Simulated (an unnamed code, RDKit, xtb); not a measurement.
# C3H9B2FO: ranking a sample of isomers

Which of a sample of isomers of C3H9B2FO is the most stable in the gas at 298.15 K, and what are its properties? The sample is small against all isomers, and the most stable one of this formula need not be in it.

Plan: many cheap relaxations first (GFN2-xTB), then density-functional screening, relaxation at r2SCAN-D4/def2-SVP, vibrations (at GFN2-xTB) and a final energy. The numbers are computed, not measured.

**1. Drawing up candidates**

Isomers were taken from a list of plausible structures; this is a sample, not all of them. That gives 4 candidates.

| label | SMILES | spin |
| --- | --- | --- |
| c053 | BOBCCCF | singlet |
| c056 | COB(F)B(C)C | singlet |
| c310 | B[C@H](BOC)CF | singlet |
| c855 | CCOBCBF | singlet |

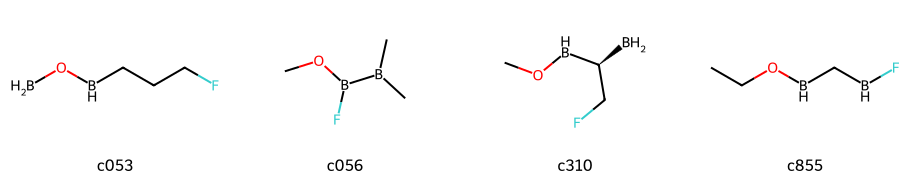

Structural formulas of the candidates.

Candidates are built by distance geometry, with a force field where one applies, in up to four conformers (letters a to d).

**2. Search with GFN2-xTB**

All 13 starts are relaxed the same way. One of them, c053a (taken from a list of plausible isomers, embedded by distance geometry and UFF), in full:

start.xyz reads:

```xyz
16
c053a
C      0.426694    -1.108618     0.635404
C      0.688757    -1.924288    -0.641716
C      0.844430    -3.434087    -0.339722
B     -1.772773     1.140073    -0.507241
B      0.296931     0.446406     0.327284
F      1.023644    -4.086478    -1.568212
O     -0.903049     1.138562     0.722413
H     -1.673475     2.022176    -1.265414
H     -2.570569     0.281377    -0.657565
H      1.237425     1.034038    -0.113027
H     -0.448907    -1.468420     1.166902
H      1.307611    -1.281592     1.351463
H      1.632529    -1.592425    -1.156398
H     -0.189780    -1.743026    -1.341438
H      1.659343    -3.626776     0.333342
H     -0.152372    -3.787005     0.142620
```

Launch:

```
xtb start.xyz --gfn 2 --opt
```

Standard output (excerpt; [...] marks lines left out):

```text
* xtb version 6.7.1
[...]
          :  # basis functions                  37          :
[...]
          :  # electrons                        40          :
[...]
          :  Hamiltonian                  GFN2-xTB          :
[...]
          :  net charge                          0          :
          :  unpaired electrons                  0          :
[...]
   *** convergence criteria satisfied after 12 iterations ***
[...]
   *** GEOMETRY OPTIMIZATION CONVERGED AFTER 61 ITERATIONS ***
[...]
   *** convergence criteria satisfied after 3 iterations ***
[...]
         ::                     SUMMARY                     ::
         :::::::::::::::::::::::::::::::::::::::::::::::::::::
         :: total energy             -22.373518042878 Eh    ::
         :: gradient norm              0.000437593656 Eh/a0 ::
         :: HOMO-LUMO gap              5.515571635368 eV    ::
         ::.................................................::
         :: SCC energy               -22.594901290027 Eh    ::
         :: -> isotropic ES            0.065918153996 Eh    ::
         :: -> anisotropic ES          0.005733313397 Eh    ::
         :: -> anisotropic XC         -0.000549083304 Eh    ::
         :: -> dispersion             -0.008255779191 Eh    ::
         :: repulsion energy           0.221383247149 Eh    ::
         :: add. restraining           0.000000000000 Eh    ::
         :: total charge               0.000000000000 e     ::
         :::::::::::::::::::::::::::::::::::::::::::::::::::::
[...]
        20        2.0000           -0.4084945             -11.1157 (HOMO)
        21                         -0.2058010              -5.6001 (LUMO)
[...]
     #   Z          covCN         q      C6AA      α(0)
     1   6          3.721    -0.149    23.493     6.922
     2   6          3.800    -0.064    21.734     6.638
     3   6          3.609     0.109    19.285     6.343
     4   5          2.662     0.294    17.255     6.992
     5   5          2.622     0.303    17.324     7.040
     6   9          0.784    -0.263    11.903     4.075
     7   8          1.577    -0.231    17.886     5.707
     8   1          0.936    -0.089     5.188     3.561
     9   1          0.936    -0.089     5.189     3.562
    10   1          0.935    -0.085     5.076     3.523
    11   1          0.924     0.040     2.448     2.447
    12   1          0.924     0.040     2.447     2.446
    13   1          0.924     0.046     2.376     2.410
    14   1          0.924     0.045     2.381     2.413
[...]
     #   Z sym  total        # sym  WBO       # sym  WBO       # sym  WBO
 ---------------------------------------------------------------------------
     1   6      3.976 --     2      1.010     5      0.968    12      0.962
                            11      0.961
     2   6      3.994 --     1      1.010     3      1.004    14      0.977
                            13      0.977
     3   6      3.898 --     2      1.004    16      0.972    15      0.972
                             6      0.932
     4   5      3.327 --     7      1.329     9      0.947     8      0.947
     5   5      3.371 --     7      1.321     1      0.968    10      0.940
     6   9      0.990 --     3      0.932
     7   8      2.688 --     4      1.329     5      1.321
     8   1      0.992 --     4      0.947
     9   1      0.992 --     4      0.947
    10   1      0.992 --     5      0.940
[...]
molecular dipole:
                 x           y           z       tot (Debye)
 q only:        0.178       0.618       0.694
   full:        0.279       0.505       0.781       2.468
molecular quadrupole (traceless):
[...]
          | TOTAL ENERGY              -22.373518042878 Eh   |
          | GRADIENT NORM               0.000437593656 Eh/α |
          | HOMO-LUMO GAP               5.515571635368 eV   |
           -------------------------------------------------
[...]
```

**3. The minima found**

13 of the 13 relaxations converged; 2 ended on a minimum already found. 11 distinct structures remain:

| label | start | SMILES after | spin | energy (kcal/mol) |
| --- | --- | --- | --- | --- |
| c053a | drawn | BOBCCCF | singlet | 0.0 |
| c053d | drawn | BOBCCCF | singlet | 0.1 |
| c053c | drawn | BOBCCCF | singlet | 0.7 |
| c855c | drawn | CCOBCBF | singlet | 4.0 |
| c855a | drawn | CCOBCBF | singlet | 4.1 |
| c855b | drawn | CCOBCBF | singlet | 5.2 |
| c855d | drawn | CCOBCBF | singlet | 5.3 |
| c056a | drawn | COB(F)B(C)C | singlet | 23.5 |
| c310b | drawn | B[C@H](BOC)CF | singlet | 44.7 |
| c310d | drawn | B[C@H](BOC)CF | singlet | 45.3 |
| c310c | drawn | B[C@H](BOC)CF | singlet | 46.2 |

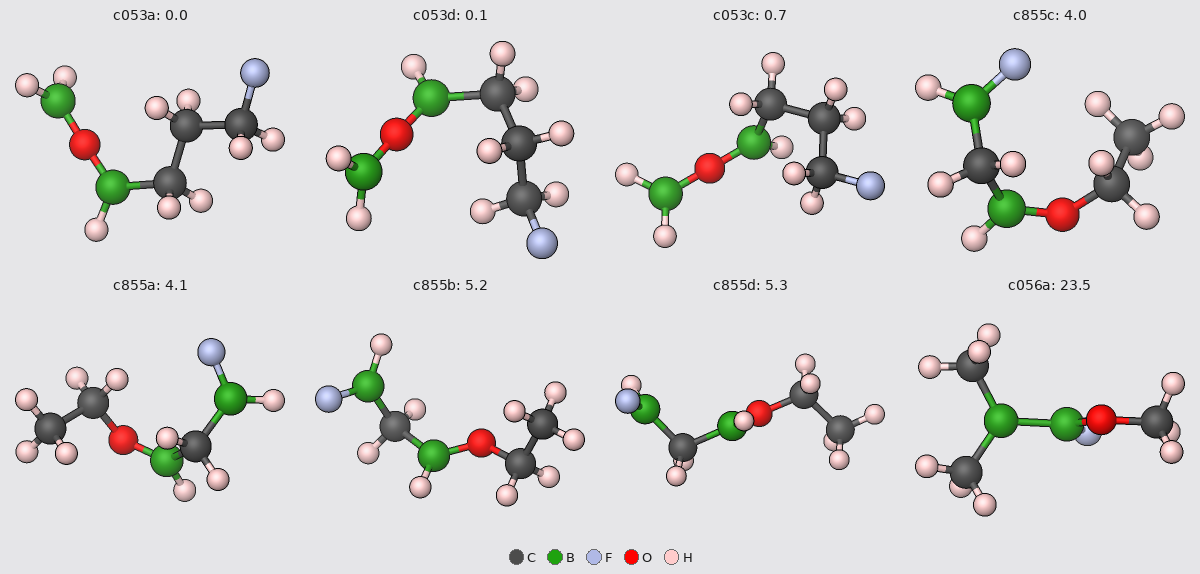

The 8 lowest minima that did not fall apart, with their GFN2-xTB energies in kcal/mol.

**4. Single points on the low minima**

A choice of the minima (the low ones first, few conformers of a pattern, up to a cap) and the lowest that fell apart get a single point at r2SCAN-D4/def2-SVP on the tight-binding geometry, and one at HF/STO-3G for comparison. The lowest singlets are also tried as triplets at the same geometry (label ending in t). Within 30 kcal/mol but not screened, among others: c053c, c855b, c855d. The first, c053a:

input.yaml reads:

```yaml
crystal:
  periodic: [false, false, false]
  atoms:
    - {symbol: C, position_ang: [0.709730, -1.147340, 0.746440]}
    - {symbol: C, position_ang: [0.262823, -1.954182, -0.472403]}
    - {symbol: C, position_ang: [0.853262, -3.356278, -0.456999]}
    - {symbol: B, position_ang: [-1.476568, 1.172882, -1.062839]}
    - {symbol: B, position_ang: [0.112398, 0.341550, 0.809425]}
    - {symbol: F, position_ang: [0.453700, -4.060688, -1.569944]}
    - {symbol: O, position_ang: [-0.685302, 0.780790, -0.113292]}
    - {symbol: H, position_ang: [-1.022843, 1.701269, -2.015025]}
    - {symbol: H, position_ang: [-2.639764, 1.007906, -0.954899]}
    - {symbol: H, position_ang: [0.401638, 1.049921, 1.709139]}
    - {symbol: H, position_ang: [0.426918, -1.685103, 1.655044]}
    - {symbol: H, position_ang: [1.801470, -1.097705, 0.761829]}
    - {symbol: H, position_ang: [0.575339, -1.450479, -1.389810]}
    - {symbol: H, position_ang: [-0.826577, -2.030798, -0.491942]}
    - {symbol: H, position_ang: [1.947976, -3.333538, -0.478669]}
    - {symbol: H, position_ang: [0.512239, -3.928289, 0.412639]}
basis:
  gaussian:
    orbitals: def2-SVP
hamiltonian:
  xc: r2scan
  dispersion: d4
scf:
  lower_state_search: "off"
```

Launch:

```
dft run input.yaml --threads 4 --pin off --max-ram 7830MiB --events-out events.jsonl --progress --plain --runs-dir runs
```

Standard output (excerpt; [...] marks lines left out):

```text
Warning: RAYON_NUM_THREADS=4 ignored (pool sized by the plan → 4); use --threads N
Functional definition: r2SCAN
  name "r2SCAN"
[...]
1595 factors; their error is unknown
[...]
mean field -9363.61993780 eV, -344.1066858248 hartree, gradient 8.7e-6 eV, S^2 0.000000; 0 other end points of the search recorded, 0 dependent functions left out
reference -9363.61995000 eV, -344.1066862730 hartree; 27, 27 occupied and 116, 116 virtual orbitals, 1595 factors
Total energy: -9363.69907707 eV, -344.1095941391 hartree
Checks for a lower state left out: stability, starts, cluster_reference, orbital_swaps, neighbouring_geometries, increment
```

Run time: 1.8 s. Hardware: 4 threads of Arm Neoverse V1, shared host.

Relative energies in kcal/mol, each column from its lowest structure that stays in one piece:

| label | SMILES | spin | GFN2-xTB | HF/STO-3G | r2SCAN-D4/def2-SVP |
| --- | --- | --- | --- | --- | --- |
| c855c | CCOBCBF | singlet | 4.0 | 0.4 | 0.0 |
| c855a | CCOBCBF | singlet | 4.1 | 0.0 | 0.0 |
| c056a | COB(F)B(C)C | singlet | 23.5 | 6.7 | 1.4 |
| c053a | BOBCCCF | singlet | 0.0 | 16.1 | 26.1 |
| c053d | BOBCCCF | singlet | 0.1 | 17.2 | 26.4 |
| c056at | COB(F)B(C)C | triplet | – | – | 101.1 |
| c855ct | CCOBCBF | triplet | – | – | 114.2 |

Measured from c855c, GFN2-xTB misplaces c053d by 30 kcal/mol against r2SCAN-D4/def2-SVP, so minima dropped on its energies alone could hide the lowest isomer.

**5. Third filter: density-functional geometries**

3 candidates are relaxed at r2SCAN-D4/def2-SVP (chosen among the lowest in one piece, one conformer a pattern). The first, c855c:

input.yaml reads:

```yaml
crystal:
  periodic: [false, false, false]
  atoms:
    - {symbol: C, position_ang: [-0.527175, 2.302574, 1.325434]}
    - {symbol: C, position_ang: [0.570345, 2.261011, 0.268756]}
    - {symbol: C, position_ang: [0.847524, -0.546354, -1.125212]}
    - {symbol: B, position_ang: [0.074732, 0.776791, -1.627899]}
    - {symbol: B, position_ang: [-0.086875, -1.349310, -0.167009]}
    - {symbol: F, position_ang: [-0.063679, -1.090724, 1.132809]}
    - {symbol: O, position_ang: [0.026441, 1.932843, -0.992738]}
    - {symbol: H, position_ang: [-0.113639, 2.637252, 2.272597]}
    - {symbol: H, position_ang: [-1.314884, 2.986383, 1.019037]}
    - {symbol: H, position_ang: [-0.954535, 1.312519, 1.457323]}
    - {symbol: H, position_ang: [1.030241, 3.250762, 0.163694]}
    - {symbol: H, position_ang: [1.340457, 1.540237, 0.564138]}
    - {symbol: H, position_ang: [-0.506500, 0.765262, -2.648694]}
    - {symbol: H, position_ang: [1.763014, -0.249073, -0.612458]}
    - {symbol: H, position_ang: [1.114707, -1.132842, -2.000596]}
    - {symbol: H, position_ang: [-0.868040, -2.159269, -0.508643]}
basis:
  gaussian:
    orbitals: def2-SVP
relax:
  f_tol: 0.006
scf:
  lower_state_search: "off"
hamiltonian:
  xc: {name: r2SCAN}
  dispersion: d4
```

Launch:

```
dft run input.yaml --threads 4 --pin off --max-ram 7830MiB --events-out events.jsonl --progress --plain --runs-dir runs
```

Standard output (excerpt; [...] marks lines left out):

```text
Warning: RAYON_NUM_THREADS=4 ignored (pool sized by the plan → 4); use --threads N
[...]
[... 2 set-up lines as earlier in the session ...]
[...]
1595 factors; their error is unknown
[...]
mean field -9364.74464342 eV, -344.1480179939 hartree, gradient 4.3e-6 eV, S^2 0.000000; 0 other end points of the search recorded, 0 dependent functions left out
[...]
reference -9364.74465545 eV, -344.1480184360 hartree; 27, 27 occupied and 116, 116 virtual orbitals, 1595 factors
relax step   1: F+E_penalty+E_count = -9364.83048164 eV  Δ(F+E_penalty+E_count) = +0.000e0 eV  max|allowed force component| = 1.468e0 eV/Å  Δτ_max = 0.0000 Å  (19 SCF iters, accepted)
[...]
relax step   5: F+E_penalty+E_count = -9364.93037764 eV  Δ(F+E_penalty+E_count) = -1.597e-3 eV  max|allowed force component| = 3.871e-2 eV/Å  Δτ_max = 0.0191 Å  (21 SCF iters, accepted)
[...]
Atom 7 at    -0.117880     2.649541     2.303785 Å, force    -0.000036    -0.000216     0.000065 eV/Å
Atom 8 at    -1.275939     3.111089     1.023679 Å, force    -0.000117     0.000207    -0.000026 eV/Å
Atom 9 at    -1.085014     1.394833     1.488733 Å, force    -0.000350    -0.000252    -0.000118 eV/Å
Atom 10 at     1.110241     3.128097     0.193092 Å, force     0.000173     0.000102    -0.000097 eV/Å
Atom 11 at     1.248493     1.396544     0.601908 Å, force    -0.000404     0.000216    -0.000098 eV/Å
Atom 12 at    -0.559460     0.715400    -2.691435 Å, force     0.000368     0.000029    -0.000301 eV/Å
Atom 13 at     1.810213    -0.211405    -0.642080 Å, force     0.000565    -0.000200     0.000050 eV/Å
Atom 14 at     1.120328    -1.134409    -2.045223 Å, force    -0.000047    -0.000147    -0.000075 eV/Å
Atom 15 at    -0.818620    -2.163308    -0.505175 Å, force     0.000349     0.000293    -0.000019 eV/Å
Dipole moment:     0.260989     0.075410     0.147734 e Å
Checks for a lower state left out: stability, starts, cluster_reference, orbital_swaps, neighbouring_geometries, increment
```

It took 37 s on 4 threads of Arm Neoverse V1, shared host.

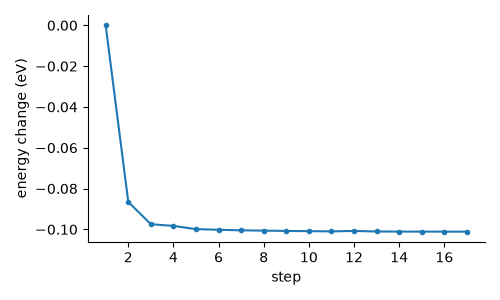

Energy along the run, all evaluated steps.

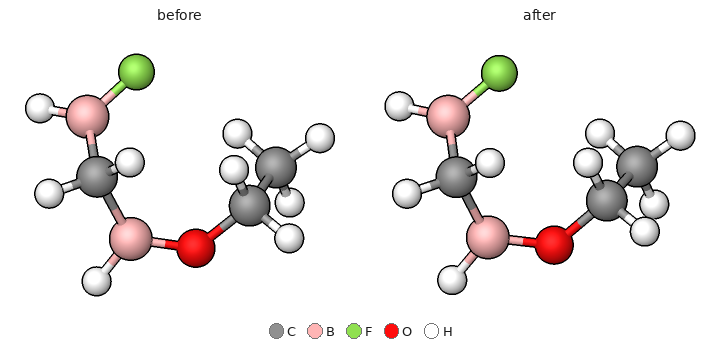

Before and after, at one scale.

After the run. Bond lengths: C1–C2 1.514 Å, C3–B4 1.588 Å, C3–B5 1.551 Å, B5–F6 1.338 Å, C2–O7 1.426 Å, B4–O7 1.349 Å, C1–H8 1.101 Å, C1–H9 1.100 Å, C1–H10 1.100 Å, C2–H11 1.103 Å, C2–H12 1.103 Å, B4–H13 1.212 Å, C3–H14 1.103 Å, C3–H15 1.101 Å, B5–H16 1.211 Å. Some angles: C1–C2–O7 110.1°, C3–B4–O7 124.5°, B4–C3–B5 107.2°, C3–B5–F6 118.9°, C2–O7–B4 126.5°, C1–C2–H11 110.6°, C1–C2–H12 110.5°, O7–C2–H11 106.7°, O7–C2–H12 110.9°, C2–C1–H8 110.1°.

(Part 1 of 2 ends here.)
